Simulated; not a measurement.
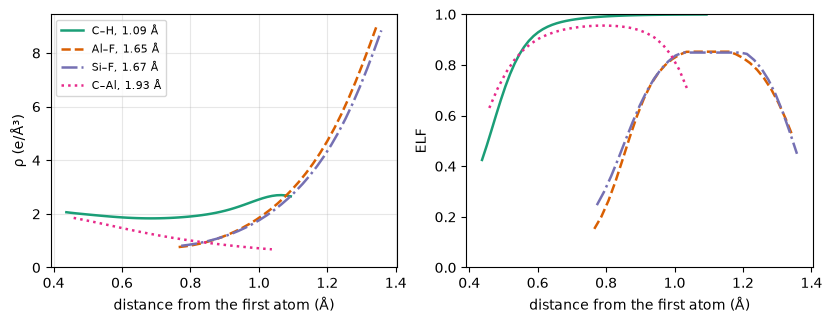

CH6AlF3Si. Electron density and electron localisation function along straight lines between neighbouring atoms. The curves leave out the atomic cores.

The product side of a reaction path; geometry: PBE0-D4/def2-TZVP.

All numbers below come from RKS PBE0-D4/def2-TZVPP.

Input file:

```
crystal:
  periodic: [false, false, false]
  atoms:
    - {symbol: Al, position_ang: [-0.839013, -0.459233, -0.470098]}
    - {symbol: F, position_ang: [0.529681, -0.289868, 0.941969]}
    - {symbol: F, position_ang: [0.407471, -0.514449, -1.589285]}
    - {symbol: F, position_ang: [-1.420185, -1.952364, -0.055850]}
    - {symbol: Si, position_ang: [2.154462, -0.522221, 0.628151]}
    - {symbol: C, position_ang: [-1.941748, 1.119721, -0.329639]}
    - {symbol: H, position_ang: [2.739532, -0.467989, 1.984022]}
    - {symbol: H, position_ang: [2.298097, -1.850181, 0.012695]}
    - {symbol: H, position_ang: [2.597743, 0.605601, -0.206761]}
    - {symbol: H, position_ang: [-1.355172, 2.036594, -0.431896]}
    - {symbol: H, position_ang: [-2.465312, 1.158824, 0.629352]}
    - {symbol: H, position_ang: [-2.705554, 1.135667, -1.112557]}
basis:
  gaussian: {orbitals: def2-TZVPP}
hamiltonian: {xc: pbe0, dispersion: d4}
output: {orbitals: {seedname: orbitals}}
```

Run with:

```sh
dft run in.yaml --threads 8 --pin off --events-out ev --progress --plain --max-ram 19148MiB
```

**Compare the contacts.**

C–H (1.09 Å): ρ is about 1.9 e/Å³ halfway; the ELF climbs to about 1 towards the hydrogen, as it does in any bond to H; a covalent bond by its length.
Al–F (1.65 Å): ρ is about 0.89 e/Å³ halfway; the ELF peaks at about 0.85 in the valence shell of F, 0.6 Å from its nucleus, and is about 0.35 at the midpoint.
Si–F (1.67 Å): the density is about 0.94 e/Å³ at the midpoint; the ELF peaks at about 0.85 in the valence shell of F, 0.6 Å from its nucleus, and is about 0.45 at the midpoint.
C–Al (1.93 Å): the density is about 0.76 e/Å³ at the midpoint; the ELF peaks at about 0.95 between the atoms: a shared but strongly polarised pair.

Run time: the PBE0-D4/def2-TZVPP run behind this (12 atoms in its input) took 2.7 s (wall time) on 8 threads of Arm Neoverse V1. The host was shared, and the program was a development build.
